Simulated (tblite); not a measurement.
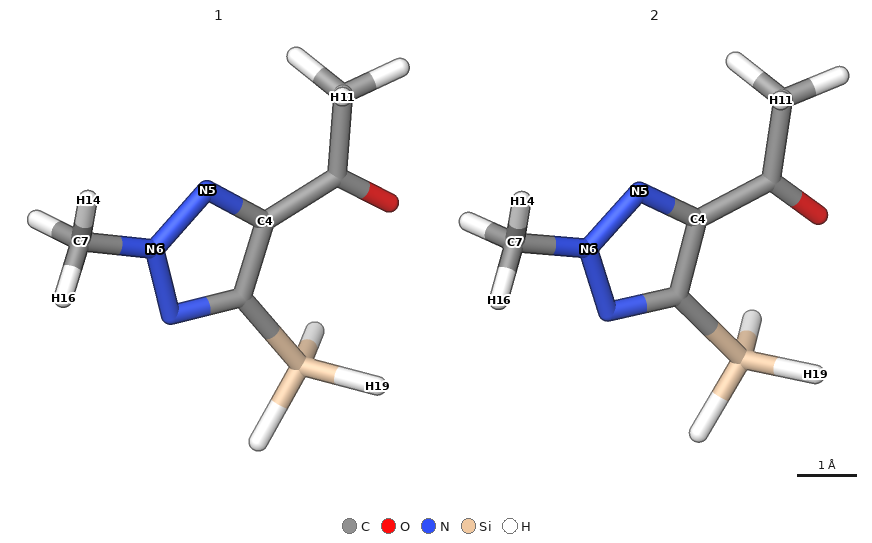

Two geometries of C5H9N3OSi, drawn at one scale. One is the start of a relaxation, the other its converged end. The picture is a stick view, seen at a tilt.

Theory: GFN2-xTB geometry optimisation, gas phase in tblite 0.8.0. 

**Which geometry has the lower energy?**

Structure 2 is the relaxed one. The energy falls by 0.323 eV in 44 geometry steps. The largest move after the best rigid fit is that of the O atom, 0.24 Å. By element the largest moves are O 0.24 Å, H 0.22 Å, Si 0.14 Å, C 0.12 Å, N 0.07 Å. Some distances before and after: N–N 1.346 → 1.305 Å, H–Si 1.487 → 1.459 Å, C–N 1.361 → 1.335 Å, C–N 1.347 → 1.325 Å. Among the angles between lasting bonds that change: C–C–C 130.6° → 123.4°, C–C–N 121.1° → 128.1°, C–Si–H 111.1° → 105.7°. Cost: 0.39 s on 1 thread of Arm Neoverse V1, with other jobs on the host.
